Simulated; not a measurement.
# Transmission past a defect: (3,3) C nanotube, P in place of one C, part 2 of 3

Wanted: the relaxed defect and the transmission past it, beside the channels of the perfect wire.

DFT PBE, plane waves, PAW; relaxation of a wire's period (the session's first sound run).

So far. Step 2 (Relaxing the period): The cell's length comes to 2.466 Å with spin left out.

## (3) The wire at its relaxed period

This step: DFT PBE, plane waves, PAW; channels and complex bands of a perfect wire.

At the relaxed period the Bloch states of the perfect wire are found at each energy: those that move forward count the open channels, and those that decay describe how a disturbance dies away inside the wire itself. An energy step of 0.035 eV is under the 0.039 eV that the program asks for its thermal average at 300 K.

Input file input.yaml:

```yaml
crystal:
  lattice:
    - [10.868, 0.0, 0.0]
    - [0.0, 10.806, 0.0]
    - [0.0, 0.0, 2.4664820155]
  atoms:
    - { symbol: C, position: [0.648270335, 0.625321526, 0.0] }
    - { symbol: C, position: [0.693514215, 0.500080921, 0.0] }
    - { symbol: C, position: [0.306485785, 0.499919079, 0.5] }
    - { symbol: C, position: [0.351729665, 0.374678474, 0.5] }
    - { symbol: C, position: [0.466301151, 0.691757249, 0.5] }
    - { symbol: C, position: [0.596808728, 0.668744085, 0.5] }
    - { symbol: C, position: [0.596793604, 0.331410597, 0.5] }
    - { symbol: C, position: [0.681870736, 0.433551866, 0.5] }
    - { symbol: C, position: [0.318129264, 0.566448134, 0.0] }
    - { symbol: C, position: [0.403206396, 0.668589403, 0.0] }
    - { symbol: C, position: [0.403191272, 0.331255915, 0.0] }
    - { symbol: C, position: [0.533698849, 0.308242751, 0.0] }
kpoints:
  mp_grid: { grid: [1, 1, 33] }
scf:
  occupations: { method: fermi_dirac, width: 0.05 }
hamiltonian:
  xc: pbe
output:
  transmission:
    e_range: [-1.5, 1.5]
    de: 0.035
    kmesh: [1, 1]
    reduced_basis: true
    leads: [[0, 0]]
```

On the command line:

```bash
$ dft run input.yaml --threads 16 --pin off --max-ram 61440MiB --backend cuda --events-out ev --progress --plain --runs-dir out --max-vram 78GiB
```

Numbers of over 12 decimals in the logs are rounded to 6 here.

What it wrote:

```text
[...]
device memory: the entry about to start is reckoned to put 10.1 GiB on a device that reports 114.3 GiB free (of which the cap on the GPU budget leaves the run 78.0 GiB)
GPU FFT provider: cuFFT
GPU libraries: cuBLAS 13.8.1, cuFFT 12.4.0, cuSOLVER 12.3.2
GPU matrix products: emulated (plane waves: as basis.precision tells), large ones in fixed point in workspaces of 1.00 GiB
Crystal: 12 atoms, lattice volume = 289.663 Å³
Basis set: ecut = 420 eV, 5661 PW (Γ)
Bands: 36, of which v1, the nominal top of the filled ones, is band 24 counted from 1 (23 counted from 0)
Symmetry: 4 space group operations
[...]
k-points: 17 of 33
[...]
GPU buffer pool allocated for 101250 grid points (all kernels)
GPU transforms: local potential and band sums: pruned to the plane-wave sphere, on 75×75×18
[...]
SCF iter   1: F=—  HF=-3005.547179 eV  |F-HF|=—  |Δ(HF+E_count)|=         —  Δρ=5.97e-3  dr2=6.80e-2  ethr=1.77e-3  ⟨swp⟩=11.4  Hψ=3882  notcnv=0  defer=61
[...]
SCF iter   8: F=-3005.543057 eV  HF=-3005.543057 eV  |F-HF|=1.16e-8  |Δ(HF+E_count)|=   4.44e-8  Δρ=2.69e-6  dr2=1.70e-8  ethr=2.08e-10  ⟨swp⟩=16.9  Hψ=3160  notcnv=0
SCF 1 converged in 8 iterations: F = -3005.543057 eV  dr2 = 1.70e-8
[...]
transmission: 4 of 4 steps passed
[...]
Second SCF, for the conductance: iteration 1, dr2 2.789e-8 eV
Second SCF, for the conductance: iteration 2, dr2 6.956e-9 eV
Second SCF, for the conductance: iteration 3, dr2 2.622e-9 eV
transmission: 4 of 4 steps passed
SCF converged after 8 iterations
Free energy (F): -3005.543057 eV
[...]
Internal energy: -3005.539319 eV  (E = F + TS)
E sigma→0 (E₀):  -3005.541188 eV
Entropy (-TS):   -0.003739 eV (-0.312 meV/atom)
Fermi energy:    -0.001082 eV
[...]
--- Band table (eV; the first three rows and the last of 17) ---
  k-point 0: bands = [... 20 lower, -3.9497, -3.5127, -3.2289, -1.4714, 1.1212, 3.0770, 3.3681, 3.3966, ... 8 higher]
  k-point 1: bands = [... 20 lower, -3.9334, -3.5374, -3.2966, -1.4545, 1.1237, 3.0989, 3.3831, 3.3990, ... 8 higher]
  k-point 2: bands = [... 20 lower, -3.8848, -3.6117, -3.4933, -1.4039, 1.1273, 3.1643, 3.4004, 3.4257, ... 8 higher]
  k-point 16: bands = [... 20 lower, -2.8050, -2.8034, -2.4643, -2.4627, 0.8742, 0.8754, 1.0795, 1.0800, ... 8 higher]
--- Transmission ---
  basis      : 1037 plane waves across, 4 finite elements along
  points     : 1, standing for a mesh of 1 x 1
  on the GPU : 1 of these points
  filling    : by a second SCF (3 iterations) under fermi_dirac of width 0.025852 eV on a mesh of 1 x 1 x 93, whose Fermi level is -0.001212 eV
  energies   : 86 from -1.500000 to 1.475000 eV about the Fermi level, 0.035000 eV apart; the leads are filled to 0.000000 eV, and channels, transmission and decay are at 0.005000 eV
  crystal 0  : C12, at the sites [0, 0], period 2.4665 Å: whole cells are its period
    offset         : up to 0.0000 Å between an atom of the period and one for which it stands
    filled         : 0.2 meV over the level at which it is neutral
    channels       : 2.000000e0 a spin
    conductance    : 1.3185e14 S/m² at 300 K; may be off by some 0.1 % by where its bands' edges are placed, 0.0 % from the distance to neutral
```

Run time: 99 s. Hardware: 1 × NVIDIA GB200 with 16 threads of Arm Neoverse V2, shared host; peak memory 12 GiB.

Numbers from this step:

| Property | Result |
| --- | --- |
| energy at zero smearing | -3005.5412 eV |
| channels of the lower lead | 2 |
| conductance of the lead as this run defines it | 1.998 G₀ |
| band gap on the path through both edges | 0 eV |

Open channels of the lead, one spin against energy, zero at the Fermi level:

```
energy (eV)  open channels of the lead, one spin
    -1.5000                                    1
    -1.2550                                    2
    -1.0100                                    2
    -0.7650                                    2
    -0.4850                                    2
    -0.2400                                    2
     0.0050                                    2
     0.2500                                    2
     0.4950                                    2
     0.7400                                    6
     0.9850                                    6
     1.2650                                    5
```

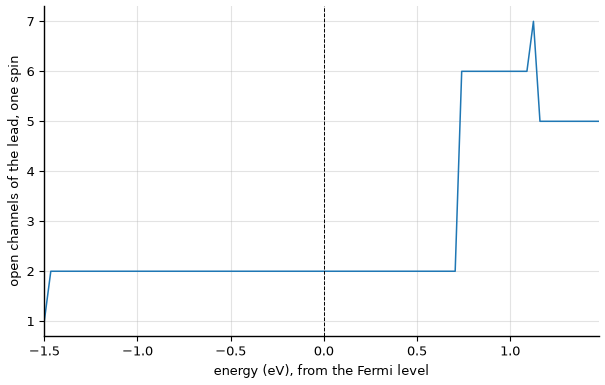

Open channels of the lead, one spin, plotted against energy.

The slowest values at each energy, most degenerate partners merged, listed up to 1.5 1/Å. Im kz of the slowest decaying states against energy, zero at the Fermi level:

```
energy (eV)  decay 1 (Å⁻¹)  decay 2 (Å⁻¹)  decay 3 (Å⁻¹)  decay 4 (Å⁻¹)
    -1.5000          0.101          0.188          0.188          0.347
    -1.2550          0.213          0.213          0.364          0.414
    -1.0100          0.228          0.228          0.380          0.422
    -0.7650          0.234          0.234          0.393          0.429
    -0.4850          0.233          0.233          0.406          0.429
    -0.2400          0.224          0.224          0.415          0.423
     0.0050          0.207          0.207          0.415          0.423
     0.2500          0.179          0.180          0.403          0.430
     0.4950          0.133          0.134          0.386          0.435
     0.7400          0.356          0.439          0.444          0.444
     0.9850          0.285          0.440          0.440          0.441
     1.2650          0.251          0.434          0.434          0.441
```

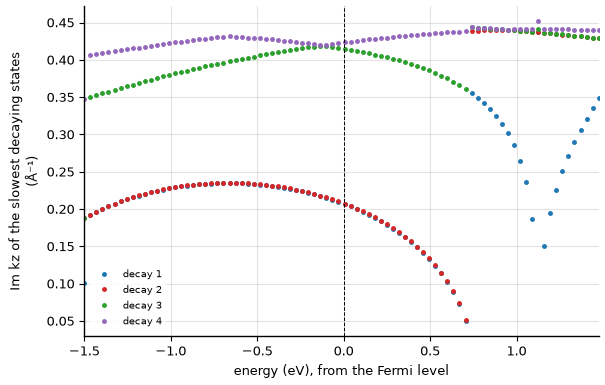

Im kz of the slowest decaying states, plotted against energy.

By hand: the program gives 1.3185 × 10^14 S/m² over the cell's cross-section of 117.44 Å² = 1.174 × 10^-18 m², so one cell conducts 1.548 × 10^-4 S. Divided by G0 = 2e²/h = 7.748 × 10^-5 S this is 2.00 G0, a resistance of 6.46 kΩ.

At the computed energy nearest the Fermi level there are 2 channels a spin, and the thermal average gives 2.00 G₀.

## (4) Relaxation of the scattering region

This step: DFT PBE, plane waves, PAW; relaxation of a junction in a wire, ends held.

System of this step: (3,3) C nanotube, P in place of one C. The cell holds 108 atoms: 107 C and 1 P. Its edges and angles: a = 10.868 Å, b = 10.806 Å, c = 22.198 Å, α = 90.0°, β = 90.0°, γ = 90.0°. Regions: held atoms, 72 atoms (72 C); free atoms, 36 atoms (35 C and 1 P). Vacuum lies along a and b. The structure's axis is c.

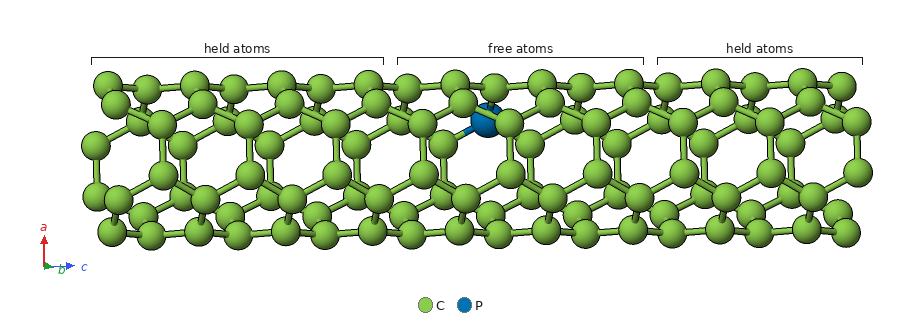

The cell of this step (carbon green, phosphorus blue).

36 atoms at the defect are free to relax, while 72 stay where the perfect wire has them, so that the ends still repeat as a lead.

Input file input.yaml:

```yaml
crystal:
  lattice:
    - [10.868, 0.0, 0.0]
    - [0.0, 10.806, 0.0]
    - [0.0, 0.0, 22.1983381395]
  atoms:
    - { symbol: C, position: [0.648270335, 0.625321526, 0.0] }
    - { symbol: C, position: [0.693514215, 0.500080921, 0.0] }
    - { symbol: C, position: [0.306485785, 0.499919079, 0.055555556] }
    - { symbol: C, position: [0.351729665, 0.374678474, 0.055555556] }
    - { symbol: C, position: [0.466301151, 0.691757249, 0.055555556] }
    - { symbol: C, position: [0.596808728, 0.668744085, 0.055555556] }
    - { symbol: C, position: [0.596793604, 0.331410597, 0.055555556] }
    - { symbol: C, position: [0.681870736, 0.433551866, 0.055555556] }
    - { symbol: C, position: [0.318129264, 0.566448134, 0.0] }
    - { symbol: C, position: [0.403206396, 0.668589403, 0.0] }
    - { symbol: C, position: [0.403191272, 0.331255915, 0.0] }
    - { symbol: C, position: [0.533698849, 0.308242751, 0.0] }
    - { symbol: C, position: [0.648270335, 0.625321526, 0.111111111] }
    - { symbol: C, position: [0.693514215, 0.500080921, 0.111111111] }
    - { symbol: C, position: [0.306485785, 0.499919079, 0.166666667] }
    - { symbol: C, position: [0.351729665, 0.374678474, 0.166666667] }
    - { symbol: C, position: [0.466301151, 0.691757249, 0.166666667] }
    - { symbol: C, position: [0.596808728, 0.668744085, 0.166666667] }
    - { symbol: C, position: [0.596793604, 0.331410597, 0.166666667] }
    - { symbol: C, position: [0.681870736, 0.433551866, 0.166666667] }
    - { symbol: C, position: [0.318129264, 0.566448134, 0.111111111] }
    - { symbol: C, position: [0.403206396, 0.668589403, 0.111111111] }
    - { symbol: C, position: [0.403191272, 0.331255915, 0.111111111] }
    - { symbol: C, position: [0.533698849, 0.308242751, 0.111111111] }
    - { symbol: C, position: [0.648270335, 0.625321526, 0.222222222] }
    - { symbol: C, position: [0.693514215, 0.500080921, 0.222222222] }
    - { symbol: C, position: [0.306485785, 0.499919079, 0.277777778] }
    - { symbol: C, position: [0.351729665, 0.374678474, 0.277777778] }
    - { symbol: C, position: [0.466301151, 0.691757249, 0.277777778] }
    - { symbol: C, position: [0.596808728, 0.668744085, 0.277777778] }
[... 72 atom lines left out ...]
    - { symbol: C, position: [0.596793604, 0.331410597, 0.944444444] }
    - { symbol: C, position: [0.681870736, 0.433551866, 0.944444444] }
    - { symbol: C, position: [0.318129264, 0.566448134, 0.888888889] }
    - { symbol: C, position: [0.403206396, 0.668589403, 0.888888889] }
    - { symbol: C, position: [0.403191272, 0.331255915, 0.888888889] }
    - { symbol: C, position: [0.533698849, 0.308242751, 0.888888889] }
magnetization:
  spin_polarized: true
kpoints:
  mp_grid: { grid: [1, 1, 2] }
scf:
  occupations: { method: fermi_dirac, width: 0.1 }
hamiltonian:
  xc: pbe
relax:
  constraints:
    - { sites: [0, 1, 2, 3, 4, 5, 6, 7, 8, 9, 10, 11, 12, 13, 14, 15, 16, 17, 18, 19, 20, 21, 22, 23, 24, 25, 26, 27, 28, 29, 30, 31, 32, 33, 34, 35, 72, 73, 74, 75, 76, 77, 78, 79, 80, 81, 82, 83, 84, 85, 86, 87, 88, 89, 90, 91, 92, 93, 94, 95, 96, 97, 98, 99, 100, 101, 102, 103, 104, 105, 106, 107] }
  f_tol: 0.04
  max_steps: 35
```

What it wrote:

```text
Warning: crystal.symmetry: narrowed to the stabiliser of the relax constraints — unitary ops 2 → 1; lowered at sites 36, 37, 44, 45, 46, 47, 72, 73, 80, 81, 82, 83 (the operations that carried what is held of a site onto what its image site leaves free; the constrained walk keeps no symmetry that its constraints do not admit)
[...]
Crystal: 108 atoms, lattice volume = 2606.964 Å³
Basis set: ecut = 420 eV, 50919 PW (Γ), exchange–correlation on 150×150×300 points (8 copies of the dense FFT grid, shifted against one another)
Bands: 325, of which v1, the nominal top of the filled ones, is band 217 counted from 1 (216 counted from 0)
Symmetry: 1 space group operations
k-points: 2
[...]
Starting moments: Σ|m| = 0.3 μB on 1 of 108 sites
[...]
SCF iter   1: F=—  HF=-27604.873044 eV  |F-HF|=—  |Δ(HF+E_count)|=         —  Δρ=3.91e-2 (↑3.89e-2 ↓3.91e-2)  dr2=1.55e2  dr2_m=1.07e-2  M=0.018 μB ∫|m|=0.107 μB  β_m=0.30  ethr=3.10e-3  ⟨swp⟩=7.2  Hψ=6809  notcnv=0  defer=231
[...]
spin=Collinear: LDOS preconditioning applied to the charge; magnetization (m = ρ↑ − ρ↓) channel mixes plain (no charge-response kernel on spin).
SCF iter   2: F=—  HF=-27564.709743 eV  |F-HF|=—  |Δ(HF+E_count)|=    4.02e1  Δρ=2.37e-2 (↑2.36e-2 ↓2.37e-2)  dr2=5.18e1  dr2_m=5.49e-3  M=0.018 μB ∫|m|=0.133 μB  β_m=0.30  ethr=3.10e-3  ⟨swp⟩=3.8  Hψ=2583  notcnv=0  defer=306
[...]
SCF iter   7: F=—  HF=-27546.830670 eV  |F-HF|=—  |Δ(HF+E_count)|=   6.76e-4  Δρ=1.37e-4 (↑1.28e-4 ↓1.37e-4)  dr2=6.63e-4  dr2_m=2.49e-4  M=0.005 μB ∫|m|=0.022 μB  β_m=0.30  ethr=5.03e-7  ⟨swp⟩=4.0  Hψ=2624  notcnv=0  defer=308
[...]
spin-set hold released at iteration 7 (site moments contracting): the magnetisation degrees of freedom join the quasi-Newton model from the next iteration; the mixer history was flushed
[...]
SCF 1 converged in 11 iterations: F = -27546.831103 eV  dr2 = 1.05e-7
[...]
SCF 2 converged in 6 iterations: F = -27550.611508 eV  dr2 = 4.87e-6
[...]
SCF 3 converged in 11 iterations: F = -27552.254300 eV  dr2 = 1.96e-7
[...]
SCF 4 converged in 10 iterations: F = -27553.057876 eV  dr2 = 6.81e-7
[...]
SCF 5 converged in 7 iterations: F = -27553.792020 eV  dr2 = 1.09e-5
[...]
SCF 6 converged in 6 iterations: F = -27554.102130 eV  dr2 = 9.64e-6
[...]
SCF 7 converged in 5 iterations: F = -27554.137227 eV  dr2 = 9.10e-6
[...]
SCF 8 converged in 4 iterations: F = -27554.148266 eV  dr2 = 1.13e-5
[...]
SCF 9 converged in 4 iterations: F = -27554.149750 eV  dr2 = 5.73e-6
[...]
SCF 10 converged in 7 iterations: F = -27554.150392 eV  dr2 = 2.70e-9
[...]
SCF converged after 7 iterations
[...]
- { symbol: C, position: [0.317814, 0.566315, 0.333231] }
    - { symbol: C, position: [0.402530, 0.668956, 0.333152] }
    - { symbol: C, position: [0.402915, 0.330553, 0.332915] }
    - { symbol: C, position: [0.533614, 0.307538, 0.331846] }
    - { symbol: C, position: [0.645191, 0.621157, 0.444349] }
    - { symbol: C, position: [0.693643, 0.497508, 0.444703] }
    - { symbol: C, position: [0.313573, 0.495894, 0.499903] }
    - { symbol: C, position: [0.362300, 0.373341, 0.499847] }
    - { symbol: C, position: [0.465483, 0.692596, 0.499899] }
    - { symbol: C, position: [0.595111, 0.665718, 0.499878] }
    - { symbol: P, position: [0.644859, 0.267649, 0.499643] }
    - { symbol: C, position: [0.699666, 0.434023, 0.499894] }
    - { symbol: C, position: [0.320476, 0.564640, 0.444417] }
    - { symbol: C, position: [0.402402, 0.668336, 0.444432] }
    - { symbol: C, position: [0.412985, 0.331340, 0.443403] }
    - { symbol: C, position: [0.537280, 0.295204, 0.439680] }
    - { symbol: C, position: [0.645583, 0.621536, 0.555388] }
    - { symbol: C, position: [0.694311, 0.497896, 0.555068] }
    - { symbol: C, position: [0.308558, 0.499448, 0.610967] }
    - { symbol: C, position: [0.355793, 0.375640, 0.611018] }
    - { symbol: C, position: [0.465733, 0.691733, 0.611066] }
    - { symbol: C, position: [0.595241, 0.666348, 0.610995] }
    - { symbol: C, position: [0.599708, 0.329114, 0.613397] }
    - { symbol: C, position: [0.685262, 0.431662, 0.612023] }
    - { symbol: C, position: [0.320343, 0.564854, 0.555369] }
    - { symbol: C, position: [0.402500, 0.668530, 0.555364] }
    - { symbol: C, position: [0.412972, 0.331522, 0.556261] }
    - { symbol: C, position: [0.537497, 0.295571, 0.559591] }
    - { symbol: C, position: [0.648270335, 0.625321526, 0.666666667] }
    - { symbol: C, position: [0.693514215, 0.500080921, 0.666666667] }
    - { symbol: C, position: [0.306485785, 0.499919, 0.722222222] }
    - { symbol: C, position: [0.351729665, 0.374678, 0.722222222] }
    - { symbol: C, position: [0.466301151, 0.691757249, 0.722222222] }
    - { symbol: C, position: [0.596808728, 0.668744, 0.722222222] }
    - { symbol: C, position: [0.596793604, 0.331410597, 0.722222222] }
    - { symbol: C, position: [0.681870736, 0.433552, 0.722222222] }
    - { symbol: C, position: [0.318129264, 0.566448, 0.666666667] }
    - { symbol: C, position: [0.403206396, 0.668589403, 0.666666667] }
    - { symbol: C, position: [0.403191272, 0.331255915, 0.666666667] }
    - { symbol: C, position: [0.533698849, 0.308243, 0.666666667] }
    - { symbol: C, position: [0.648270335, 0.625321526, 0.777778] }
[...]
- { symbol: C, position: [0.648270335, 0.625321526, 0.888889] }
    - { symbol: C, position: [0.693514215, 0.500080921, 0.888889] }
    - { symbol: C, position: [0.306485785, 0.499919, 0.944444444] }
    - { symbol: C, position: [0.351729665, 0.374678, 0.944444444] }
    - { symbol: C, position: [0.466301151, 0.691757249, 0.944444444] }
    - { symbol: C, position: [0.596808728, 0.668744, 0.944444444] }
    - { symbol: C, position: [0.596793604, 0.331410597, 0.944444444] }
    - { symbol: C, position: [0.681870736, 0.433552, 0.944444444] }
    - { symbol: C, position: [0.318129264, 0.566448, 0.888889] }
    - { symbol: C, position: [0.403206396, 0.668589403, 0.888889] }
    - { symbol: C, position: [0.403191272, 0.331255915, 0.888889] }
    - { symbol: C, position: [0.533698849, 0.308243, 0.888889] }
```

Wall time 14 s (1 × NVIDIA GB200 with 16 threads); peak memory 1.7 GiB.

Relaxation path:

```
step  energy less that of the first step (eV)  largest force component (eV/Å)
   1                                   0.0000                         14.1288
   2                                  -3.7804                          6.0192
   3                                  -5.4232                          3.3706
   4                                  -6.2268                          3.2399
   5                                  -6.9609                          1.7958
   6                                  -7.2710                          0.6485
   7                                  -7.3061                          0.4086
   8                                  -7.3172                          0.2034
   9                                  -7.3186                          0.0788
  10                                  -7.3193                          0.0213
```

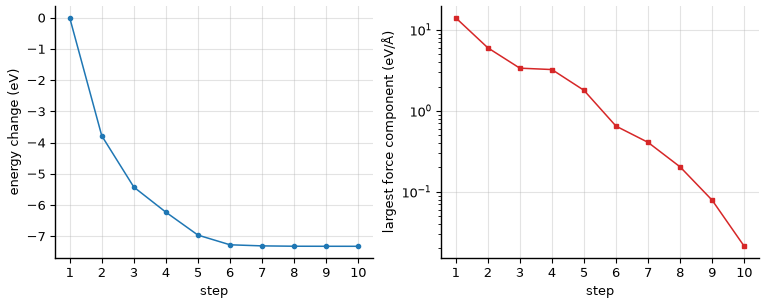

Energy and largest force along the relaxation.

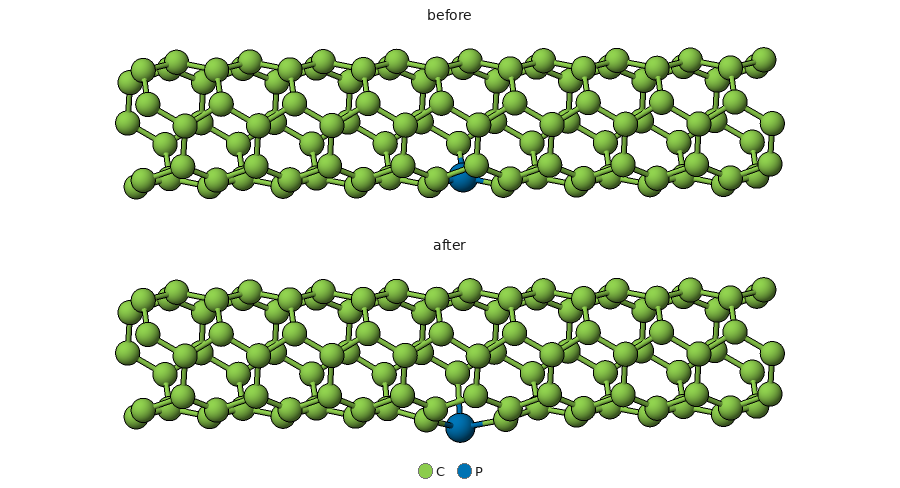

The structure before and after the relaxation, drawn at the same scale.

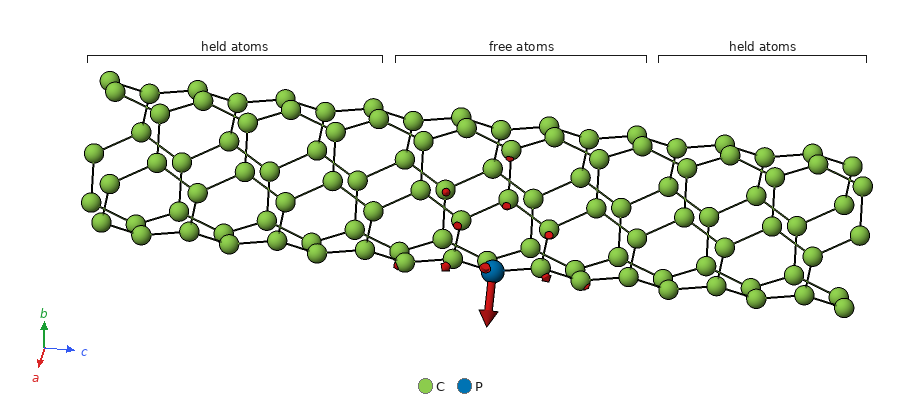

Displacements in the relaxation, exaggerated; the longest in the cell stands for 0.86 Å.

The atoms that moved most (Å):

```
atom     dx      dy      dz  length
 P55  0.522  -0.689  -0.008   0.865
 C56  0.193   0.005  -0.002   0.193
 C60  0.039  -0.141  -0.106   0.180
 C72  0.041  -0.137   0.090   0.169
 C52  0.115  -0.014  -0.003   0.116
 C59  0.106   0.001  -0.023   0.109
 C71  0.106   0.003   0.016   0.107
 C51  0.077  -0.043  -0.002   0.088
```

This step gave:

```yaml
energy_at_zero_smearing: -27554.0148 eV
absolute_moment: 0 μB
```

The largest force component on a free atom ends at 0.021 eV/Å, under the limit of 0.04. P ends nearest to C at 1.80 Å, C at 1.80 Å and C at 1.89 Å.

(Continued in part 3 of 3.)

[Logs are printed without paths, hosts, clocks, repeated set-up lines and the standing remarks that a program may print on its own settings, such as how far it seeks lower states.]

[Hosts, paths, dates, database ids (printed as entryN), source tags and the programs' standing remarks are cut or masked in the printed files.]
